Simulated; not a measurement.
# Sn: band gap under strain

Aim: follow the gap of Sn (diamond) through these states: no strain; +2.0 % shear in the xy plane; +5.0 % strain along z alone. The table at the end shows which levels were run.

Code: an electronic-structure code. PAW datasets, plane waves. The values are computed, spin-unpolarised, and not measurements.

**1. Starting point**

The unstrained cell was relaxed with r2SCAN; in each strained cell the atoms were relaxed again with r2SCAN. Names of k-points are those of the unstrained zone, where strain can split equivalent points. First state: no strain.

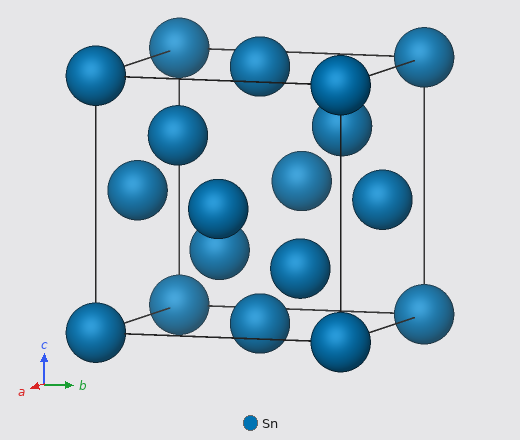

View slightly off an axis; tin blue. The conventional cell is drawn.

Coordinates:

```
Sn
1.0
     0.00000    3.28446    3.28446
     3.28446    0.00000    3.28446
     3.28446    3.28446    0.00000
Sn
2
Direct
  0.00000 0.00000 0.00000
  0.25000 0.25000 0.25000
```

**2. No strain: PBE**

Input file input.yaml:

```yaml
crystal:
  lattice:
    - [0.0, 3.2844597802, 3.2844597802]
    - [3.2844597802, 0.0, 3.2844597802]
    - [3.2844597802, 3.2844597802, 0.0]
  atoms:
    - { symbol: Sn, position: [0.0, 0.0, 0.0] }
    - { symbol: Sn, position: [0.25, 0.25, 0.25] }
kpoints:
  mp_grid: { grid: [6, 6, 6] }
  band_path:
    path:
      - [0.0, 0.0, 0.0]
      - [0.5, 0.0, 0.5]
      - [0.625, 0.25, 0.625]
      - [0.375, 0.375, 0.75]
      - [0.5, 0.5, 0.5]
      - [0.5, 0.25, 0.75]
      - [0.0, 0.0, 0.5]
    npoints: 1
hamiltonian:
  xc: pbe
scf:
  occupations: { method: fermi_dirac, width: 0.02 }
  n_extra_bands: 4
output:
  forces: true
  stress: true
  eigenvalues: true
```

The run is started by

```sh
dft run input.yaml --threads 4 --pin off --max-ram 4608MiB --backend cpu --events-out ev --progress --plain --runs-dir out
```

Standard output:

```text
Warning: RAYON_NUM_THREADS=4 ignored (pool sized by the plan → 4); use --threads N
scf.n_extra_bands = 4 over 14 filled bands (N_el = 28.0): the run solves 18 bands
Engine: dft, x86_64-unknown-linux-gnu
Pseudopotentials: kind: paw
Pseudopotential: Sn, paw, valence charge 14, recommended cutoff 420 eV (normal), Sn.paw
Functional definition: PBE
  parameter kappa = 0.804
  parameter beta = 0.06672455060314922
  exchange = pbe_x(kappa = kappa, mu = beta*pi^2/3)
  correlation = pbe_c(beta = beta)
Crystal: 2 atoms, lattice volume = 70.863 Å³
Basis set: ecut = 420 eV, 1411 PW (Γ), exchange–correlation on 64×64×64 points (8 copies of the dense FFT grid, shifted against one another)
Bands: 18, of which v1, the nominal top of the filled ones, is band 14 counted from 1 (13 counted from 0)
Symmetry: 48 space group operations
Space group: Fd-3m (ITA 227), of the structure as read, at distance tolerance 4.1e-5 Å
k-points: 16 of 216
Non-local potential: Sn, projectors of the file, l = 0: 2, l = 1: 2, l = 2: 2, l = 3: 2
PAW form: soft (Blöchl's): semilocal exchange-correlation on the pseudo side does not see the compensation charge
PAW one-centre angular grid: Sn, 590 points (default); XC on 64 Gauss nodes
Initial density: superposition of atomic densities (neutral atoms: chi_scale 0, normalization atom), corrected by the library's trained network
Initial wavefunctions: pseudopotential atomic-orbital guess
Functional: x = pbe(κ = 0.804, μ = 0.2195149727645171), c = pbe(β = 0.06672455060314922)
SCF iter   1: F=—  HF=-12048.379591 eV  |F-HF|=—  |Δ(HF+E_count)|=         —  Δρ=7.22e-4  dr2=3.77e-4  ethr=1.77e-3  ⟨swp⟩=6.1  Hψ=1552  notcnv=0
preconditioner: auto → none  [insulator: Δε(μ)=0.264 eV  Ē_g=20.011 eV  σ=0.020 eV  W_gap=0.50  n_scr=14 (ndim 8)  ℏωp=23.3 eV  f_vac=0.103  D(μ)=0.46/eV (n_scr^D=0)  ε∞_Penn≈2.4]
SCF iter   2: F=—  HF=-12048.378611 eV  |F-HF|=—  |Δ(HF+E_count)|=   9.80e-4  Δρ=3.78e-4  dr2=1.51e-4  ethr=1.35e-6  ⟨swp⟩=2.1  Hψ=690  notcnv=0
SCF iter   3: F=—  HF=-12048.378710 eV  |F-HF|=—  |Δ(HF+E_count)|=   9.84e-5  Δρ=1.46e-4  dr2=1.02e-5  ethr=5.39e-7  ⟨swp⟩=2.0  Hψ=555  notcnv=0
SCF iter   4: F=—  HF=-12048.378741 eV  |F-HF|=—  |Δ(HF+E_count)|=   3.13e-5  Δρ=6.18e-5  dr2=2.21e-6  ethr=3.66e-8  ⟨swp⟩=2.0  Hψ=352  notcnv=0
iter 5 did not close the SCF: its close was put off for the readings that it lacked (scf_convergence_deferred on its scf_iter line)
SCF iter   5: F=-12048.378745 eV  HF=-12048.378745 eV  |F-HF|=1.69e-8  |Δ(HF+E_count)|=   3.38e-6  Δρ=4.35e-6  dr2=1.29e-8  ethr=7.88e-9  ⟨swp⟩=2.1  Hψ=513  notcnv=0
SCF iter   6: F=-12048.378745 eV  HF=-12048.378745 eV  |F-HF|=9.46e-11  |Δ(HF+E_count)|=   2.77e-8  Δρ=6.80e-7  dr2=2.02e-10  ethr=4.62e-11  ⟨swp⟩=2.6  Hψ=956  notcnv=0
SCF 1 converged in 6 iterations: F = -12048.378745 eV  dr2 = 2.02e-10
NSCF: frozen V_eff on 7 k-points
SCF converged after 6 iterations
Free energy (F): -12048.378745 eV
Harris-Foulkes:  -12048.378745 eV  (|F-HF|=9.46e-11)
Internal energy: -12048.378226 eV  (E = F + TS)
E sigma→0 (E₀):  -12048.378485 eV
Entropy (-TS):   -0.000518 eV (-0.259 meV/atom)
Fermi energy:    7.306447 eV
--- Per-component energies (eV) ---
  E_band       = -258.573331
  E_kinetic    = 374.104937
  E_local      = -2346.658257  (includes V_loc(G=0)·N_el)
  E_nonlocal   = -63.988282
  E_hartree    = 1342.178656
  E_xc         = -763.815969
  E_vxc        = -190.667421  (∫ρ·V_xc dr)
  E_paw        = -8275.766266  (= ΣΔE_a)
  E_vpaw       = -715.720866  (= ΣTr[D̂ρ^β])
  E_aug_tail   = -0.000001  (compensation charges beyond the density's cutoff)
  E_ewald      = -2314.433044
  E_smearing   = -0.000518  (= −TS)
  E_closure    = 0.000000  (closes the sum)
  Σ components = -12048.378745   (vs F -12048.378745, Δ=0.00e0)
--- Forces (eV/Å), atoms counted from 1 ---
  atom   1  Sn     0.00000000    -0.00000000     0.00000000
  atom   2  Sn    -0.00000000     0.00000000     0.00000000
  max |Σ_I F_I| component: 6.94e-18 eV/Å
--- Stress (GPa, compression-positive) ---
        1.594836      -0.000000      -0.000000
        0.000000       1.594836      -0.000000
       -0.000000      -0.000000       1.594836
  P = ⅓ Tr σ = 1.5948 GPa (15.948 kbar)
--- Band table (eV; the first three rows and the last of 16) ---
  k-point 0: bands = ["-14.2328", "-14.2328", "-14.2328", "-14.1785", "-14.1785", "-13.8972", "-13.8972", "-13.8972", "-13.8925", "-13.8925", "-2.9844", "6.4967", "7.4666", "7.4666", "7.4666", "9.5339", "9.5339", "9.5339"]
  k-point 1: bands = ["-14.2474", "-14.2474", "-14.2269", "-14.1573", "-14.1573", "-13.9264", "-13.9264", "-13.9046", "-13.8674", "-13.8674", "-2.7278", "4.5433", "7.0465", "7.0465", "7.8505", "10.0757", "10.0757", "10.6382"]
  k-point 2: bands = ["-14.2618", "-14.2618", "-14.2144", "-14.1317", "-14.1317", "-13.9482", "-13.9482", "-13.9199", "-13.8518", "-13.8518", "-2.0255", "2.3402", "6.5157", "6.5157", "7.4750", "10.5651", "10.5651", "12.9016"]
  k-point 15: bands = ["-14.2919", "-14.2919", "-14.1197", "-14.1197", "-14.0373", "-14.0373", "-13.9904", "-13.9904", "-13.8169", "-13.8169", "0.0303", "0.0303", "4.6060", "4.6060", "9.6504", "9.6504", "12.6364", "12.6364"]
```

Wall time 4.8 s (4 threads of Intel Xeon at 2.50GHz (Skylake/Cascade Lake), shared host); peak memory 0.34 GiB.

At the PBE level the bands overlap by 0.16 eV: a metal or semimetal.

Levels at the named points, in eV from the top of band v (v: the last filled band by count, c: the next):

```
point    v−1      v      c   c+1
    Γ   0.00   0.00   0.00  2.07
    X  -2.43  -2.43   0.78  0.78
    U  -3.29  -2.09   1.04  3.23
    K  -3.29  -2.09   1.04  3.23
    L  -1.15  -1.15  -0.16  3.13
    W  -2.98  -2.98   3.23  3.23
```

**3. No strain: r2SCAN**

input.yaml: that of step 2 with these lines changed.

```diff
@@ -21,3 +21,3 @@
 hamiltonian:
-  xc: pbe
+  xc: r2scan
 scf:
```

The run is started by

```sh
dft run input.yaml --threads 4 --pin off --max-ram 4608MiB --backend cpu --events-out ev --progress --plain --runs-dir out
```

Standard output, cut to the lines that bear on the results:

```text
Warning: RAYON_NUM_THREADS=4 ignored (pool sized by the plan → 4); use --threads N
scf.n_extra_bands = 4 over 14 filled bands (N_el = 28.0): the run solves 18 bands
[...]
[... 1 set-up line as earlier in the session ...]
Pseudopotential: Sn, paw, valence charge 14, recommended cutoff 500 eV (meta_gga), Sn.paw
Functional definition: r2SCAN
[...]
Crystal: 2 atoms, lattice volume = 70.863 Å³
Basis set: ecut = 500 eV, 1807 PW (Γ), exchange–correlation on 144×144×144 points (64 copies of the dense FFT grid, shifted against one another)
Bands: 18, of which v1, the nominal top of the filled ones, is band 14 counted from 1 (13 counted from 0)
[... 2 set-up lines as earlier in the session ...]
k-points: 16 of 216
[...]
SCF iter   1: F=—  HF=-12077.240026 eV  |F-HF|=—  |Δ(HF+E_count)|=         —  Δρ=5.02e-3  dr2=7.23e-3  dr2_τ=4.58e-3  ethr=1.77e-3  ⟨swp⟩=6.2  Hψ=1583  notcnv=0
[...]
SCF iter   6: F=-12077.248125 eV  HF=-12077.248125 eV  |F-HF|=8.73e-11  |Δ(HF+E_count)|=   2.69e-8  Δρ=1.06e-6  dr2=6.56e-10  dr2_τ=6.22e-11  ethr=7.24e-11  ⟨swp⟩=3.1  Hψ=1031  notcnv=0
[...]
NSCF: frozen V_eff on 7 k-points
SCF converged after 6 iterations
Free energy (F): -12077.248125 eV
[...]
E sigma→0 (E₀):  -12077.247839 eV
Entropy (-TS):   -0.000571 eV (-0.285 meV/atom)
Fermi energy:    7.320417 eV
[...]
--- Forces (eV/Å), atoms counted from 1 ---
  atom   1  Sn     0.00000000    -0.00000000    -0.00000000
  atom   2  Sn    -0.00000000    -0.00000000     0.00000000
[...]
--- Stress (GPa, compression-positive) ---
       -0.002168       0.000000       0.000000
        0.000000      -0.002168      -0.000000
       -0.000000      -0.000000      -0.002168
  P = ⅓ Tr σ = -0.0022 GPa (-0.022 kbar)
--- Band table (eV; the first three rows and the last of 16) ---
  k-point 0: bands = ["-15.0796", "-15.0796", "-15.0796", "-15.0210", "-15.0210", "-14.7255", "-14.7255", "-14.7255", "-14.7139", "-14.7139", "-3.5742", "6.6855", "7.3147", "7.3147", "7.3147", "9.5268", "9.5268", "9.5268"]
[...]
```

Run time: 7.6 s. Hardware: 4 threads of Intel Xeon at 2.50GHz (Skylake/Cascade Lake), shared host; peak memory 0.55 GiB.

r2SCAN leaves no gap to speak of (0.000 eV).

Stress along x, y, z: 0.00, 0.00, 0.00 GPa (compression positive).

**4. No strain: HSE06**

input.yaml: that of step 3 with these lines changed.

```diff
@@ -9,3 +9,3 @@
 kpoints:
-  mp_grid: { grid: [6, 6, 6] }
+  mp_grid: { grid: [4, 4, 4] }
   band_path:
@@ -21,3 +21,3 @@
 hamiltonian:
-  xc: r2scan
+  xc: hse06
 scf:
```

The run is started by

```sh
dft run input.yaml --threads 4 --pin off --max-ram 4608MiB --backend cpu --events-out ev --progress --plain --runs-dir out
```

Standard output, cut to the lines that bear on the results:

```text
Warning: output.stress: scf.convergence.dr2_threshold = 1e-7 eV (the SCF's general default) is looser than the 2e-10 eV advised for a printed stress (1e-10 eV for each atom of the cell: 2). What an SCF threshold leaves in a stress goes as its square root, and in the free energy as the [...]
Warning: output.stress: scf.exx.energy_threshold = 1e-6 eV is looser than the 2e-8 eV advised for a stress under a hybrid functional (1e-8 eV for each atom of the cell: 2). Every SCF of the exchange loop can meet its threshold on dr2 while the loop round them stops early: no threshold on [...]
Warning: RAYON_NUM_THREADS=4 ignored (pool sized by the plan → 4); use --threads N
scf.n_extra_bands = 4 over 14 filled bands (N_el = 28.0): the run solves 18 bands
[...]
[... 2 set-up lines as earlier in the session ...]
Functional definition: HSE06
[...]
Crystal: 2 atoms, lattice volume = 70.863 Å³
Basis set: ecut = 420 eV, 1411 PW (Γ), exchange–correlation on 64×64×64 points (8 copies of the dense FFT grid, shifted against one another)
[...]
hybrid outer 2: dexx = +2.075e-6 eV, tail = 2.02e-8 eV, Δε = 4.50e-3 eV (about 7.98e-5 eV left of the loop's levels)
NSCF: frozen V_eff on 7 k-points
hybrid SCF converged: 2 outer / 8 inner (+6 warm-up), last move |dexx| = 2.08e-6 eV, tail = 2.02e-8 eV
Stability not checked: this state was not tested for a lower state beside it, because the functional holds exact exchange (a hybrid, or Hartree-Fock), whose exchange loop this test does not read (fock_operator; see scf.lower_state_search)
Free energy (F): -12056.543794 eV
Frozen-core exchange: fock
[...]
E sigma→0 (E₀):  -12056.543197 eV
Entropy (-TS):   -0.001193 eV (-0.597 meV/atom)
Fermi energy:    7.223235 eV
[...]
--- Forces (eV/Å), atoms counted from 1 ---
  atom   1  Sn    -0.00000000     0.00000000    -0.00000000
  atom   2  Sn    -0.00000000     0.00000000    -0.00000000
[...]
--- Stress (GPa, compression-positive) ---
        0.234762       0.000000      -0.000000
       -0.000000       0.234762       0.000000
       -0.000000       0.000000       0.234762
  P = ⅓ Tr σ = 0.2348 GPa (2.348 kbar)
--- Band table (eV; the first three rows and the last of 8) ---
  k-point 0: bands = ["-16.5863", "-16.5863", "-16.5863", "-16.5294", "-16.5294", "-16.2397", "-16.2397", "-16.2397", "-16.2267", "-16.2267", "-4.3083", "6.8061", "7.2094", "7.2094", "7.2094", "9.8093", "9.8093", "9.8093"]
[...]
```

It took 2 min on 4 threads of Intel Xeon at 2.50GHz (Skylake/Cascade Lake), shared host; peak memory 0.75 GiB.

With HSE06 the filled and empty bands touch: the gap is zero within 0.02 eV.

**5. +2.0 % shear in the xy plane: PBE**

Space group Imma (No. 74), orthorhombic; conventional cell a = 4.598 Å, b = 4.691 Å, c = 6.569 Å, 35.43 Å³ an atom. Sn has 4 Sn at 2.84–2.85 Å.

Input file input.yaml:

```yaml
crystal:
  lattice:
    - [0.0328445978, 3.2844597802, 3.2844597802]
    - [3.2844597802, 0.0328445978, 3.2844597802]
    - [3.317304378, 3.317304378, 0.0]
  atoms:
    - { symbol: Sn, position: [0.0018440762, 0.0018440762, -0.0018440762] }
    - { symbol: Sn, position: [0.2481559238, 0.2481559238, 0.2518440762] }
kpoints:
  mp_grid: { grid: [6, 6, 6] }
  band_path:
    path:
      - [0.0, 0.0, 0.0]
      - [0.5, 0.0, 0.5]
      - [0.625, 0.25, 0.625]
      - [0.375, 0.375, 0.75]
      - [0.5, 0.5, 0.5]
      - [0.5, 0.25, 0.75]
      - [-0.021159, -0.021159, -0.042155]
      - [0.0, 0.5, 0.0]
    npoints: 1
hamiltonian:
  xc: pbe
scf:
  occupations: { method: fermi_dirac, width: 0.02 }
  n_extra_bands: 4
output:
  forces: true
  stress: true
  eigenvalues: true
```

The run is started by

```sh
dft run input.yaml --threads 4 --pin off --max-ram 4608MiB --backend cpu --events-out ev --progress --plain --runs-dir out
```

Standard output, cut to the lines that bear on the results:

```text
Warning: RAYON_NUM_THREADS=4 ignored (pool sized by the plan → 4); use --threads N
scf.n_extra_bands = 4 over 14 filled bands (N_el = 28.0): the run solves 18 bands
[...]
[... 3 set-up lines as earlier in the session ...]
[...]
Crystal: 2 atoms, lattice volume = 70.856 Å³
Basis set: ecut = 420 eV, 1395 PW (Γ), exchange–correlation on 64×64×64 points (8 copies of the dense FFT grid, shifted against one another)
Bands: 18, of which v1, the nominal top of the filled ones, is band 14 counted from 1 (13 counted from 0)
Symmetry: 8 space group operations
Space group: Imma (ITA 74), of the structure as read, at distance tolerance 4.1e-5 Å
k-points: 46 of 216
[...]
SCF iter   1: F=—  HF=-12048.378052 eV  |F-HF|=—  |Δ(HF+E_count)|=         —  Δρ=7.34e-4  dr2=3.80e-4  ethr=1.77e-3  ⟨swp⟩=6.1  Hψ=4444  notcnv=0
[...]
SCF iter   6: F=-12048.377154 eV  HF=-12048.377154 eV  |F-HF|=3.11e-9  |Δ(HF+E_count)|=   3.43e-8  Δρ=1.90e-6  dr2=3.40e-9  ethr=4.76e-11  ⟨swp⟩=3.0  Hψ=2832  notcnv=0
[...]
NSCF: frozen V_eff on 8 k-points
SCF converged after 6 iterations
Free energy (F): -12048.377154 eV
[...]
E sigma→0 (E₀):  -12048.377104 eV
Entropy (-TS):   -0.000100 eV (-0.050 meV/atom)
Fermi energy:    7.294540 eV
[...]
--- Forces (eV/Å), atoms counted from 1 ---
  atom   1  Sn    -0.00000000     0.00000000    -0.00737679
  atom   2  Sn     0.00000000    -0.00000000     0.00737679
[...]
--- Stress (GPa, compression-positive) ---
        1.601410      -0.395964      -0.000000
       -0.395964       1.601410      -0.000000
       -0.000000      -0.000000       1.573026
  P = ⅓ Tr σ = 1.5919 GPa (15.919 kbar)
--- Band table (eV; the first three rows and the last of 46) ---
  k-point 0: bands = ["-14.2393", "-14.2319", "-14.2237", "-14.1772", "-14.1772", "-13.9077", "-13.8960", "-13.8914", "-13.8912", "-13.8847", "-2.9833", "6.4903", "7.3827", "7.4651", "7.5562", "9.4830", "9.5445", "9.5905"]
[...]
```

Wall time 6.3 s (4 threads of Intel Xeon at 2.50GHz (Skylake/Cascade Lake), shared host); peak memory 0.39 GiB.

With PBE the last filled band overlaps the next by 0.32 eV, so there is no gap.

Levels at the named points, in eV from the top of band v (v: the last filled band by count, c: the next):

```csv
point,v−1,v,c,c+1
Γ,-0.16,-0.08,0.01,1.94
X,-2.51,-2.51,0.70,0.70
U,-3.37,-2.17,0.96,3.15
K,-3.40,-2.07,1.09,2.95
L,-1.22,-1.15,-0.15,3.08
W,-3.08,-3.03,3.03,3.27
```

**6. +2.0 % shear in the xy plane: r2SCAN**

input.yaml: that of step 5 with these lines changed.

```diff
@@ -22,3 +22,3 @@
 hamiltonian:
-  xc: pbe
+  xc: r2scan
 scf:
```

The run is started by

```sh
dft run input.yaml --threads 4 --pin off --max-ram 4608MiB --backend cpu --events-out ev --progress --plain --runs-dir out
```

Standard output, cut to the lines that bear on the results:

```text
Warning: RAYON_NUM_THREADS=4 ignored (pool sized by the plan → 4); use --threads N
scf.n_extra_bands = 4 over 14 filled bands (N_el = 28.0): the run solves 18 bands
[...]
[... 3 set-up lines as earlier in the session ...]
[...]
Crystal: 2 atoms, lattice volume = 70.856 Å³
Basis set: ecut = 500 eV, 1819 PW (Γ), exchange–correlation on 144×144×144 points (64 copies of the dense FFT grid, shifted against one another)
Bands: 18, of which v1, the nominal top of the filled ones, is band 14 counted from 1 (13 counted from 0)
[... 2 set-up lines as earlier in the session ...]
k-points: 46 of 216
[...]
SCF iter   1: F=—  HF=-12077.238312 eV  |F-HF|=—  |Δ(HF+E_count)|=         —  Δρ=4.96e-3  dr2=7.10e-3  dr2_τ=4.55e-3  ethr=1.77e-3  ⟨swp⟩=6.3  Hψ=4536  notcnv=0
[...]
SCF iter   6: F=-12077.246193 eV  HF=-12077.246193 eV  |F-HF|=6.51e-10  |Δ(HF+E_count)|=   2.55e-8  Δρ=1.13e-6  dr2=1.01e-9  dr2_τ=7.15e-11  ethr=6.32e-11  ⟨swp⟩=3.1  Hψ=2893  notcnv=0
[...]
NSCF: frozen V_eff on 8 k-points
SCF converged after 6 iterations
Free energy (F): -12077.246193 eV
[...]
E sigma→0 (E₀):  -12077.246000 eV
Entropy (-TS):   -0.000386 eV (-0.193 meV/atom)
Fermi energy:    7.274852 eV
[...]
--- Forces (eV/Å), atoms counted from 1 ---
  atom   1  Sn    -0.00000000     0.00000000    -0.00139157
  atom   2  Sn     0.00000000    -0.00000000     0.00139157
[...]
--- Stress (GPa, compression-positive) ---
        0.045681      -0.491077      -0.000000
       -0.491077       0.045681      -0.000000
       -0.000000      -0.000000      -0.017600
  P = ⅓ Tr σ = 0.0246 GPa (0.246 kbar)
--- Band table (eV; the first three rows and the last of 46) ---
  k-point 0: bands = ["-15.0894", "-15.0795", "-15.0698", "-15.0213", "-15.0205", "-14.7363", "-14.7251", "-14.7153", "-14.7142", "-14.7137", "-3.5744", "6.6759", "7.2271", "7.3120", "7.4058", "9.4773", "9.5384", "9.5801"]
[...]
```

Run time: 15 s. Hardware: 4 threads of Intel Xeon at 2.50GHz (Skylake/Cascade Lake), shared host; peak memory 0.61 GiB.

r2SCAN: no gap; the band counted as the lowest empty one dips 0.12 eV below the top of the last filled one.

Stress along x, y, z: 0.05, 0.05, -0.02 GPa (compression positive); off the diagonal xy, xz, yz: -0.49, 0.00, 0.00 GPa.

**7. +2.0 % shear in the xy plane: HSE06**

input.yaml: that of step 6 with these lines changed.

```diff
@@ -9,3 +9,3 @@
 kpoints:
-  mp_grid: { grid: [6, 6, 6] }
+  mp_grid: { grid: [4, 4, 4] }
   band_path:
@@ -22,3 +22,3 @@
 hamiltonian:
-  xc: r2scan
+  xc: hse06
 scf:
```

The run is started by

```sh
dft run input.yaml --threads 4 --pin off --max-ram 4608MiB --backend cpu --events-out ev --progress --plain --runs-dir out
```

Standard output, cut to the lines that bear on the results:

```text
Warning: output.stress: scf.convergence.dr2_threshold = 1e-7 eV (the SCF's general default) is looser than the 2e-10 eV advised for a printed stress (1e-10 eV for each atom of the cell: 2). What an SCF threshold leaves in a stress goes as its square root, and in the free energy as the [...]
Warning: output.stress: scf.exx.energy_threshold = 1e-6 eV is looser than the 2e-8 eV advised for a stress under a hybrid functional (1e-8 eV for each atom of the cell: 2). Every SCF of the exchange loop can meet its threshold on dr2 while the loop round them stops early: no threshold on [...]
Warning: RAYON_NUM_THREADS=4 ignored (pool sized by the plan → 4); use --threads N
scf.n_extra_bands = 4 over 14 filled bands (N_el = 28.0): the run solves 18 bands
[...]
[... 3 set-up lines as earlier in the session ...]
[...]
Crystal: 2 atoms, lattice volume = 70.856 Å³
Basis set: ecut = 420 eV, 1395 PW (Γ), exchange–correlation on 64×64×64 points (8 copies of the dense FFT grid, shifted against one another)
[...]
hybrid outer 2: dexx = +5.809e-7 eV, tail = 1.38e-8 eV, Δε = 2.63e-3 eV (about 7.60e-5 eV left of the loop's levels), ΔF = 7.13e-4 eV/Å (tail 2.90e-4)
NSCF: frozen V_eff on 8 k-points
hybrid SCF converged: 2 outer / 13 inner (+4 warm-up), last move |dexx| = 5.81e-7 eV, tail = 1.38e-8 eV
Stability not checked: this state was not tested for a lower state beside it, because the functional holds exact exchange (a hybrid, or Hartree-Fock), whose exchange loop this test does not read (fock_operator; see scf.lower_state_search)
Free energy (F): -12056.543036 eV
Frozen-core exchange: fock
[...]
E sigma→0 (E₀):  -12056.542952 eV
Entropy (-TS):   -0.000169 eV (-0.084 meV/atom)
Fermi energy:    7.260905 eV
[...]
--- Forces (eV/Å), atoms counted from 1 ---
  atom   1  Sn    -0.00000000     0.00000000     0.05641372
  atom   2  Sn     0.00000000    -0.00000000    -0.05641372
[...]
--- Stress (GPa, compression-positive) ---
        0.146080      -0.505899      -0.000000
       -0.505899       0.146080      -0.000000
       -0.000000      -0.000000       0.381923
  P = ⅓ Tr σ = 0.2247 GPa (2.247 kbar)
--- Band table (eV; the first three rows and the last of 18) ---
  k-point 0: bands = ["-16.5976", "-16.5870", "-16.5717", "-16.5300", "-16.5274", "-16.2457", "-16.2402", "-16.2309", "-16.2276", "-16.2246", "-4.3074", "6.7979", "7.1109", "7.1906", "7.3309", "9.7552", "9.8209", "9.8691"]
[...]
```

It took 2.5 min on 4 threads of Intel Xeon at 2.50GHz (Skylake/Cascade Lake), shared host; peak memory 0.97 GiB.

HSE06 leaves no gap to speak of (0.010 eV).

[end of part 1 of 2]
